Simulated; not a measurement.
# The crystal structure of LaAs

LaAs in the hexagonal space group P6₃/mmc, with a = 5.147 Å and c = 6.072 Å. This is the relaxed structure, by PBEsol.

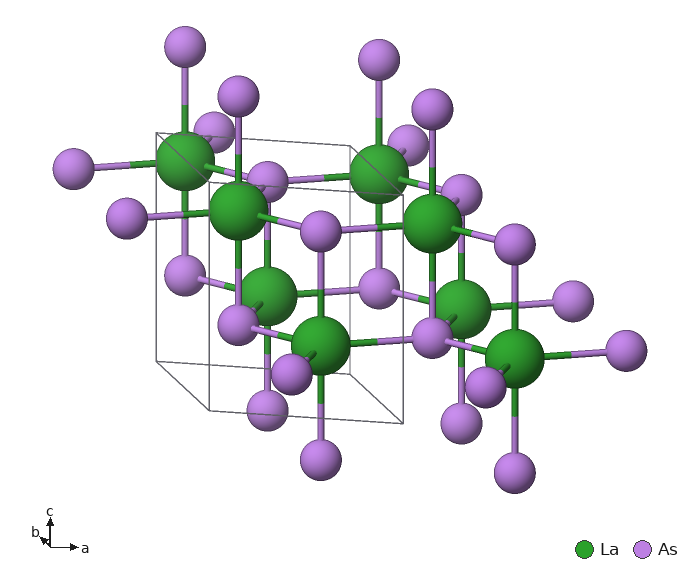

Thin lines mark the conventional cell. Atoms beyond the cell are drawn where they complete the neighbours of those inside.

Each La has five As neighbours, 2.97–3.04 Å away, at the corners of a trigonal bipyramid. The LaAs₅ trigonal bipyramids share edges and corners with one another. Each As is bound to five La. The bonds link all atoms into one three-dimensional net.

With 2 formula units in a cell of 139.3 Å³ the density is 5.10 g/cm³. This arrangement was built for the calculation; it isn't taken from a measured crystal.

Run time: 10 s on 4 threads of Arm Neoverse V1, shared host (cell relaxation, PBEsol, LaAs, 4 atoms, k-mesh 9×9×8, cutoff 420 eV).
